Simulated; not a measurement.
# Simulated STM of Fe monolayer on V(110), started antiferromagnetic, part 3 of 3

Aim: Tersoff-Hamann images and vacuum spectra of Fe monolayer on V(110), started antiferromagnetic.

Plane-wave DFT, PBE, built-in PAW (the session's first sound run).

So far. Step 2 (Relaxing the slab): The work function of the upper face is 4.25 eV.

In doubt: warnings of the run leave room for a lower electronic state, so energies may not be the lowest and differences between runs may mislead.

### Step 3. Band densities for the images (continued)

Level of this step: plane-wave DFT, PBE, built-in PAW; Tersoff-Hamann images.

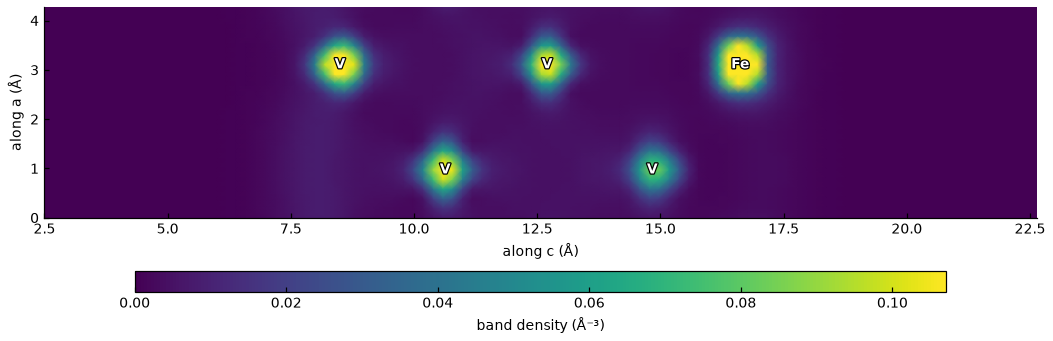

Band density in the ca plane at fractional y = 0.000, with atoms of V and Fe within 0.2 Å of it. The map starts off the cell's origin, so that atoms lie inside it. The far vacuum is left out of the map.

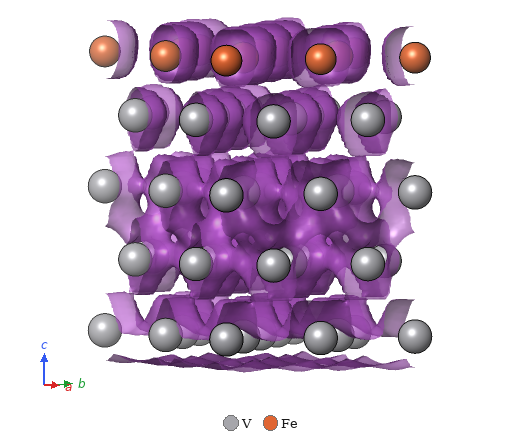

Surface of band density = 0.0069 Å⁻³, which holds about 70 % of the integral of its size. 2×2×1 cells are drawn.

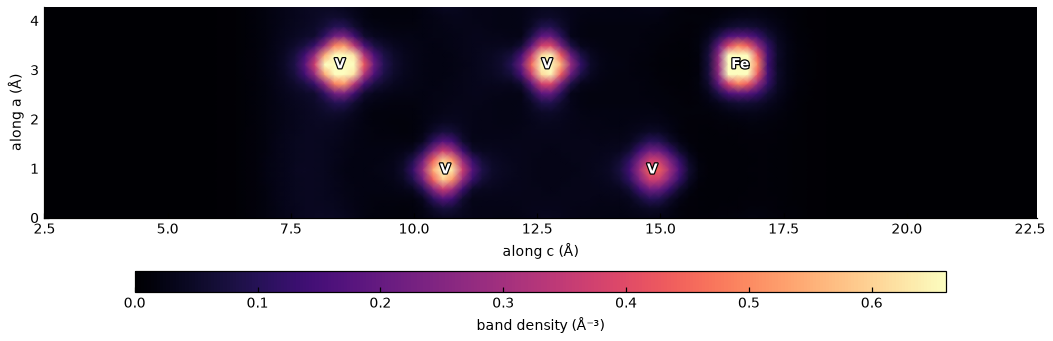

Band density in the ca plane at fractional y = 0.000, with atoms of V and Fe within 0.2 Å of it. The map starts off the cell's origin, so that atoms lie inside it. The far vacuum is left out of the map.

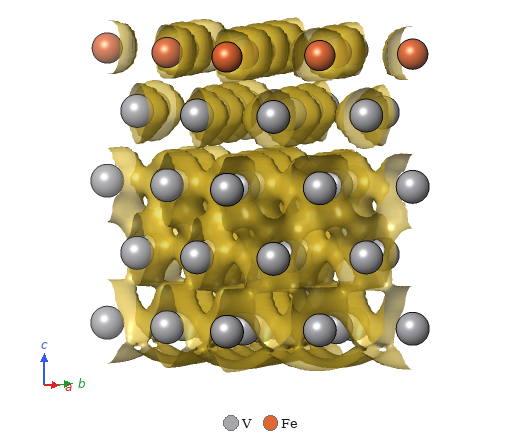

Surface of band density = 0.041 Å⁻³, which holds about 70 % of the integral of its size. 2×2×1 cells are drawn.

By hand: a state at energy E under a flat barrier decays with κ = 0.512 √(barrier in eV) Å⁻¹. For the window at +0.1 V the mean barrier is 4.23 − (+0.05) = 4.18 eV, so κ = 1.05 Å⁻¹ for states at the zone centre; the fit gives 1.13 Å⁻¹. It is larger, as for states with momentum along the surface, which decay faster.

Over the biases and setpoints the corrugation runs from 7.0e-4 to 0.063 Å.

### Step 4. The same run with other settings

A run with a changed input: it repeats the earlier run that gave the images with kpoints.mp_grid.grid from [14, 20, 1] to [4, 5, 1]; its output block differs too.

Input file input.yaml:

```yaml
crystal:
  lattice:
    - [4.2709249584, 0.0, 0.0]
    - [0.0, 3.02, 0.0]
    - [0.0, 0.0, 25.3659883008]
  atoms:
    - { symbol: V, position: [0.0, 0.0, 0.3350943752] }
    - { symbol: V, position: [0.5, 0.5, 0.3350943752] }
    - { symbol: V, position: [0.0, 0.5, 0.4192804299] }
    - { symbol: V, position: [0.5, 0.0, 0.4192804299] }
    - { symbol: V, position: [0.0, 0.0, 0.5008201198] }
    - { symbol: V, position: [0.5, 0.5, 0.5008201229] }
    - { symbol: V, position: [0.0, 0.5, 0.5849552236] }
    - { symbol: V, position: [0.5, 0.0, 0.584955225] }
    - { symbol: Fe, position: [0.0, 0.0, 0.6557136656], spin: 3.0 }
    - { symbol: Fe, position: [0.5, 0.5, 0.6557136985], spin: -3.0 }
magnetization:
  spin_polarized: true
kpoints:
  mp_grid: { grid: [4, 5, 1] }
hamiltonian:
  xc: pbe
scf:
  occupations: { method: fermi_dirac, width: 0.05 }
  convergence: { dr2_threshold: 1.0e-09 }
  n_extra_bands: 22
efield:
  axis: 3
  dipole_correction: true
  ramp_position: 0.97
  ramp_width: 0.06
output:
  band_densities: [{ e_range: [-0.5, 0] }, { e_range: [0, 0.5] }]
  write_potential: true
  write_density: true
  volumetric_format: npy
```

Run with:

```bash
$ dft run input.yaml --threads 4 --pin off --max-ram 6144MiB --backend cpu --events-out ev --progress --plain --runs-dir out
```

Numbers of over 12 decimals in the logs are rounded to 6 here.

What it wrote:

```text
[...]
Crystal: 10 atoms, lattice volume = 327.175 Å³
Basis set: ecut = 420 eV, 6325 PW (Γ)
Bands: 90, of which v1, the nominal top of the filled ones, is band 68 counted from 1 (67 counted from 0)
Symmetry: 4 space group operations
k-points: 9 of 20
[...]
Starting moments: Σ|m| = 6 μB on 2 of 10 sites
[...]
SCF iter   1: F=—  HF=-32267.019321 eV  |F-HF|=—  |Δ(HF+E_count)|=         —  Δρ=4.23e-2 (↑4.23e-2 ↓4.23e-2)  dr2=2.15e2  dr2_m=1.62e-1  M=-0.000 μB ∫|m|=6.434 μB  β_m=0.30  ethr=3.10e-3  p=0.000 e·Å  D=2.46e-6 V/Å  ΔV_dip=-0.00 eV  dr2_dipole=2.61e0  V_vac-E_F(+/−)=9.09/9.09 eV  ⟨swp⟩=8.3  Hψ=7272  notcnv=0  defer=2
[...]
SCF iter  22: F=-32256.446389 eV  HF=-32256.446389 eV  |F-HF|=9.82e-11  |Δ(HF+E_count)|=  1.38e-10  Δρ=1.38e-7 (↑1.21e-7 ↓1.38e-7)  dr2=2.56e-10  dr2_m=8.84e-12  M=-0.000 μB ∫|m|=6.180 μB  ethr=1.00e-12  p=0.041 e·Å  D=2.26e-2 V/Å  ΔV_dip=-0.57 eV  dr2_dipole=5.69e-13  V_vac-E_F(+/−)=4.26/4.83 eV  ⟨swp⟩=10.7  Hψ=6250  notcnv=0
SCF 1 converged in 22 iterations: F = -32256.446389 eV  dr2 = 2.56e-10
[...]
SCF converged after 22 iterations
Magnetization: -0.0000 μB (68.0000 up, 68.0000 down)
Absolute magnetization: 6.1805 μB (∫|ρ↑−ρ↓|, with the PAW one-centre terms)
[...]
Per-site moments (μB) at R_I (Å): [(-0.123186, 1.078851), (0.123185, 1.078851), (0.036695, 1.056363), (-0.036695, 1.056363), (0.181838, 1.056363), (-0.181838, 1.056363), (-0.432989, 0.967540), (0.432991, 0.967540), (1.972223, 0.967540), (-1.972228, 0.967540)]
Free energy (F): -32256.446389 eV
[...]
Internal energy: -32256.332784 eV  (E = F + TS)
E sigma→0 (E₀):  -32256.389586 eV
Entropy (-TS):   -0.113605 eV (-11.361 meV/atom)
Fermi energy:    4.186013 eV
Dipole field:    D = 0.022571 V/Å  (p = 0.040810 e·Å, saw-weighted, corrected)
Work function:   Φ+ = 4.2599 eV   Φ− = 4.8324 eV
[...]
--- Band table (eV; the first three rows and the last of 18) ---
  k-point 0 ↑: bands = [... 64 lower, 4.3078, 4.4246, 4.4284, 4.5853, 4.6040, 4.7014, 4.8836, 5.1243, ... 18 higher]
  k-point 1 ↑: bands = [... 64 lower, 3.8454, 3.9221, 4.0863, 4.2081, 4.3850, 4.4531, 4.6367, 4.6539, ... 18 higher]
  k-point 2 ↑: bands = [... 64 lower, 3.5172, 3.5479, 3.7944, 3.8083, 3.9020, 4.0109, 4.4101, 4.5114, ... 18 higher]
  k-point 8 ↓: bands = [... 64 lower, 3.8773, 4.0523, 4.2066, 4.2529, 4.4119, 4.6388, 4.8118, 4.9072, ... 18 higher]
--- Band densities, each state counted as filled ---
  window                                       electrons  max residual (eV)  cut levels
  e_range: [-0.5, 0]                 4.400000 + 4.400000             3.1e-6           0
  e_range: [0, 0.5]                  3.550000 + 3.550000             1.2e-5           0
```

Run time: 46 s. Hardware: 4 threads of Arm Neoverse V1, shared host; peak memory 1.3 GiB.

```csv
quantity,this run,earlier run,difference
"work function, upper face (eV)",4.260,4.231,0.029
"work function, lower face (eV)",4.832,4.822,0.011
dipole along the normal (e·Å),0.04081,0.04208,-0.0013
decay constant at -0.5 V (Å⁻¹),1.165,1.180,-0.015
"corrugation at -0.5 V, setpoint from 2.5 Å (Å)",0.04752,0.02189,0.026
"corrugation at -0.5 V, setpoint from 2.5 Å, polarised tip (Å)",0.2866,0.2767,0.0099
decay constant at +0.5 V (Å⁻¹),1.079,1.031,0.048
"corrugation at +0.5 V, setpoint from 2.5 Å (Å)",0.03047,0.01476,0.016
```

What moves beyond 0.01 in its unit (for the dipole 0.5 % and 5e-5 e·Å, for corrugations under 0.1 Å a tenth of their size): corrugation at -0.5 V, setpoint from 2.5 Å (+0.0256 Å), dipole along the normal (-0.00127 e·Å), corrugation at +0.5 V, setpoint from 2.5 Å (+0.0157 Å), decay constant at +0.5 V (+0.0483 Å⁻¹) and work function, upper face (+0.0286 eV), among others.

The change shows in the results, which are not taken further.

### Step 5. Varying the input

An input spoilt on purpose, to show how the run answers: it repeats the earlier run that gave the images with efield.axis from 3 to 1, and scf.max_iter set to 50; its output block differs too.

input.yaml: that of step 4 with these lines changed.

```diff
@@ -19,3 +19,3 @@
 kpoints:
-  mp_grid: { grid: [4, 5, 1] }
+  mp_grid: { grid: [14, 20, 1] }
 hamiltonian:
@@ -26,4 +26,5 @@
   n_extra_bands: 22
+  max_iter: 50
 efield:
-  axis: 3
+  axis: 1
   dipole_correction: true
```

What it wrote:

```text
scf.n_extra_bands = 22 over 68 filled bands (N_el = 136.0): the run solves 90 bands
Engine: dft, aarch64-unknown-linux-gnu
Pseudopotentials: kind: paw
Pseudopotential: V, paw, valence charge 13, recommended cutoff 420 eV (normal), V.paw
Pseudopotential: Fe, paw, valence charge 16, recommended cutoff 420 eV (normal), Fe.paw
Functional definition: PBE
  parameter kappa = 0.804
  parameter beta = 0.066725
  exchange = pbe_x(kappa = kappa, mu = beta*pi^2/3)
  correlation = pbe_c(beta = beta)
Crystal: 10 atoms, lattice volume = 327.175 Å³
Basis set: ecut = 420 eV, 6325 PW (Γ)
Bands: 90, of which v1, the nominal top of the filled ones, is band 68 counted from 1 (67 counted from 0)
Symmetry: 2 space group operations
k-points: 88 of 280 (time reversal used)
Non-local potential: V, projectors of the file, l = 0: 3, l = 1: 2, l = 2: 3, l = 3: 1
Non-local potential: Fe, projectors of the file, l = 0: 3, l = 1: 2, l = 2: 3, l = 3: 1
PAW form: soft (Blöchl's): semilocal exchange-correlation on the pseudo side does not see the compensation charge
PAW one-centre angular grid: V, 590 points (default); XC on 64 Gauss nodes
PAW one-centre angular grid: Fe, 590 points (default); XC on 64 Gauss nodes
Initial density: superposition of atomic densities (neutral atoms: chi_scale 0, normalization atom)
Starting moments: Σ|m| = 6 μB on 2 of 10 sites
Initial wavefunctions: pseudopotential atomic-orbital guess
Functional: x = pbe(κ = 0.804, μ = 0.219515), c = pbe(β = 0.066725)
Error: efield: ion 0 (V) at fractional coordinate 0.0000 along the field axis lies inside the sawtooth ramp with 2 of the planes that the density is read on at each end, [0.9033, 0.0967] — the ramp must sit in vacuum (an ion there feels the fictitious reversed slope); set or move the ramp (efield.ramp_position / ramp_width) or move the geometry
```

It took 0.52 s on 4 threads; peak memory 1.9 GiB.

The input was rejected at the start.

The program's message: “Error: efield: ion 0 (V) at fractional coordinate 0.0000 along the field axis lies inside the sawtooth ramp with 2 of the planes that the density is read on at each end, [0.9033, 0.0967] — the ramp mu …”

The fault put into the input: the field along an axis without vacuum.

### Step 6. Summary of results

```
work function                                                         : 4.23 eV
filled states, sample bias -0.1 V, setpoint the mean density at 2.5 Å : corrugation 0.014 Å, highest over Fe
filled states, sample bias -0.1 V, setpoint the mean density at 4 Å   : corrugation 0.0035 Å, too flat to name a site
filled states, sample bias -0.5 V, setpoint the mean density at 2.5 Å : corrugation 0.022 Å, highest over Fe
filled states, sample bias -0.5 V, setpoint the mean density at 4 Å   : corrugation 7.0e-4 Å, too flat to name a site
filled states, sample bias -1 V, setpoint the mean density at 2.5 Å   : corrugation 0.031 Å, highest 1.0 Å off the nearest upper atom (Fe)
filled states, sample bias -1 V, setpoint the mean density at 4 Å     : corrugation 0.0067 Å, too flat to name a site
empty states, sample bias +0.1 V, setpoint the mean density at 2.5 Å  : corrugation 0.017 Å, highest over V
empty states, sample bias +0.1 V, setpoint the mean density at 4 Å    : corrugation 0.0068 Å, too flat to name a site
empty states, sample bias +0.5 V, setpoint the mean density at 2.5 Å  : corrugation 0.015 Å, highest over Fe
empty states, sample bias +0.5 V, setpoint the mean density at 4 Å    : corrugation 0.0017 Å, too flat to name a site
empty states, sample bias +1 V, setpoint the mean density at 2.5 Å    : corrugation 0.063 Å, highest over Fe
empty states, sample bias +1 V, setpoint the mean density at 4 Å      : corrugation 0.0061 Å, too flat to name a site
```

The bright spots lie over Fe or, by bias and height, over a point to the side of Fe in the filled states and over V or, by bias and height, over Fe in the empty states, with corrugations from 7.0e-4 to 0.063 Å. Between 3 and 5 Å the density falls as exp(−2κz) with κ from 1.00 to 1.19 Å⁻¹, so the current drops by a factor of 7.5 to 11 per ångström. A spin-polarised tip changes the corrugation; over all biases run the largest change is from 0.014 to 0.29 Å. Atoms of opposite moment, alike to a plain tip, then look different. Windows of 0.1 eV or less hold few states of the mesh, so their images are sensitive to sampling. The Tersoff-Hamann model takes an s-wave tip and leaves out forces between tip and sample. Images nearer than 3 Å are at the edge of what it can describe. The in-plane cell was held at the value typed in, not relaxed. The program found another magnetic order that lies lower in at least one run, so the order shown is not the ground state. The program flags that a lower electronic or magnetic state may exist in some of these runs, so differences between them are in doubt.

[Logs are printed without paths, hosts, clocks, repeated set-up lines and the standing remarks that a program may print on its own settings, such as how far it seeks lower states.]

[Hosts, paths, dates, database ids (printed as entryN), source tags and the programs' standing remarks are cut or masked in the printed files.]
